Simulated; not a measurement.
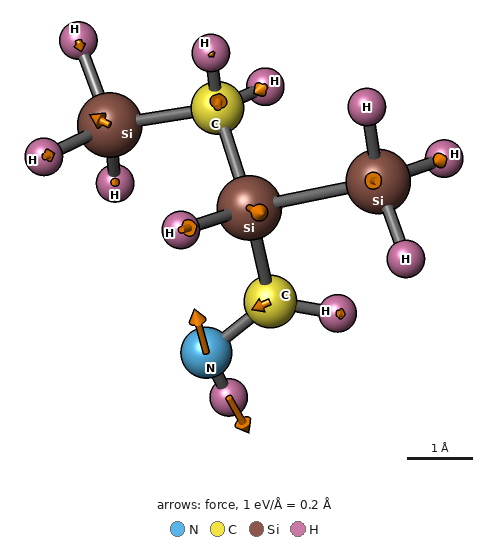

Starting geometry of C₂H₁₁NSi₃ with the computed forces as orange arrows. A ball-and-stick model, seen at a tilt.

The run prepares an end point of a later path (hydrogen shift) calculation, from a guessed geometry.

Theory: UKS PBE0-D4/STO-3G.

Input file:
```yaml
crystal:
  periodic: [false, false, false]
  atoms:
    - { symbol: "N", position_ang: [-0.2912, -2.5836, 0.7598] }
    - { symbol: C, position_ang: [-0.1688, -1.8079, -0.2983] }
    - { symbol: Si, position_ang: [0.5998, -0.1186, -0.1338] }
    - { symbol: Si, position_ang: [1.5818, 0.4042, -2.2164] }
    - { symbol: C, position_ang: [-0.553, 1.2248, 0.3102] }
    - { symbol: Si, position_ang: [-1.1799, 0.9129, 2.032] }
    - { symbol: H, position_ang: [-0.7613, -3.4262, 0.4982] }
    - { symbol: H, position_ang: [-0.4406, -2.1268, -1.3049] }
    - { symbol: H, position_ang: [1.7831, -0.1177, 0.8769] }
    - { symbol: H, position_ang: [2.4992, -0.6333, -2.6068] }
    - { symbol: H, position_ang: [2.1473, 1.7312, -2.1657] }
    - { symbol: H, position_ang: [0.4202, 0.4245, -3.1894] }
    - { symbol: H, position_ang: [-1.4351, 1.3026, -0.3992] }
    - { symbol: H, position_ang: [-0.0779, 2.216, 0.3165] }
    - { symbol: H, position_ang: [-0.0775, 0.7372, 3.02] }
    - { symbol: H, position_ang: [-2.0895, -0.2344, 2.0766] }
    - { symbol: H, position_ang: [-1.9755, 2.0946, 2.4644] }
magnetization:
  spin_polarized: true
basis:
  gaussian: { orbitals: STO-3G }
hamiltonian:
  xc: pbe0
  dispersion: d4
relax:
  f_tol: 0.02
  max_steps: 50
```

Run as
```bash
dft run input.yaml --threads 1 --pin off --max-ram 2048MiB --backend cpu --events-out ev --progress --plain --runs-dir out
```

> Is this structure relaxed? If not, where do the atoms go?

It isn't relaxed: the largest force vector, on Si3, is 4.54 eV/Å. The final displacements have little in common with the starting forces (cosine between the two patterns 0.11). The largest move after the best rigid fit is that of H8, 1.02 Å. By element the largest moves are H 1.02 Å, N 0.66 Å, C 0.16 Å, Si 0.12 Å. Near-neighbour distances that change, for instance: Si3–H9 1.556 → 1.445 Å, Si3–Si4 2.361 → 2.250 Å, N1–H7 1.000 → 1.075 Å, Si4–H12 1.515 → 1.443 Å. Bond angles that change, for instance: C2–Si3–C5 115.4° → 108.3°, H10–Si4–H11 115.0° → 108.1°, Si3–Si4–H12 104.5° → 110.9°. Groups turn about C2–Si3 by about 45°. After 17 accepted moves (18 points after the start) the energy has fallen by 18.9 kcal/mol. Largest force component: 4.3 eV/Å at the start, 0.016 eV/Å at the end. The line search rejected the trial step at point 4 of the run.

Limits of the set-up: STO-3G is a minimal basis, so the numbers are rough.

Cost: the PBE0-D4/STO-3G relaxation behind this (17 atoms in its input) took 4.8 min on one thread of AMD EPYC (Zen 3), with a peak memory of 0.23 GiB. The host was shared, and the program was a development build.
